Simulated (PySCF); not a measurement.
Input

```
{"job": {"kind": "nmr", "xc": "PBE0", "basis": "pcSseg-1"}, "charge": 0, "multiplicity": 1}
C      3.433624    -0.839216     0.009756
C      2.565956    -0.014644     0.126913
Si     1.202186     1.234049     0.289036
O     -0.204984     0.641856    -0.288999
C     -0.946567    -0.444173     0.138470
C     -2.375326    -0.277097    -0.362192
Cl    -3.157518     1.076997     0.471859
Cl    -3.294988    -1.765051    -0.086120
H      4.197138    -1.557172    -0.089175
H      1.092726     1.552641     1.716305
H      1.360454     2.348657    -0.629763
H     -0.948087    -0.528055     1.231714
H     -0.531164    -1.371817    -0.278400
H     -2.394128    -0.057449    -1.431494
```

Run with:

```sh
OMP_NUM_THREADS=1 python probes_run.py task.json out
```

Geometry: GFN2-xTB.

The calculation used PySCF 2.14.0, PBE0/pcSseg-1, SCF density, gas phase, non-relativistic.

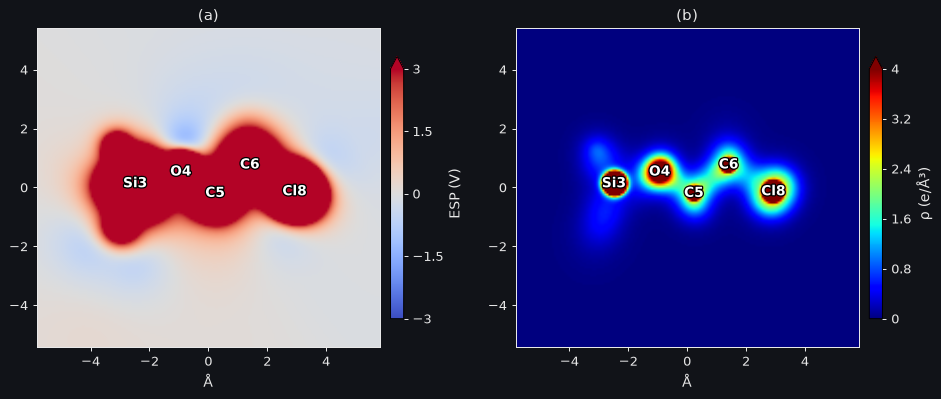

C4H6Cl2OSi (SMILES C#C[SiH2]OCC(Cl)Cl). (a) molecular electrostatic potential; (b) electron density on the plane of atoms C5, C6 and Cl8.

Interpret the plot.

Answer. Atoms in the plane: Si, O, C and Cl. C–O (1.38 Å): ρ is about 2.1 e/Å³ halfway, with its minimum of 1.8 e/Å³ about 0.5 Å from C. Si–O (1.63 Å): the density is about 1.1 e/Å³ at the midpoint. C–Cl (1.77 Å): ρ is about 1.4 e/Å³ halfway. Outside the dense part of the molecule the potential is most negative (−1.2 V) near O4.

Timing: the PBE0/pcSseg-1 NMR shielding run behind this (14 atoms in its input) took 68 s of wall time on one thread of Arm Neoverse N1, with a peak memory of 0.82 GiB. The host was shared, so the time is rough.
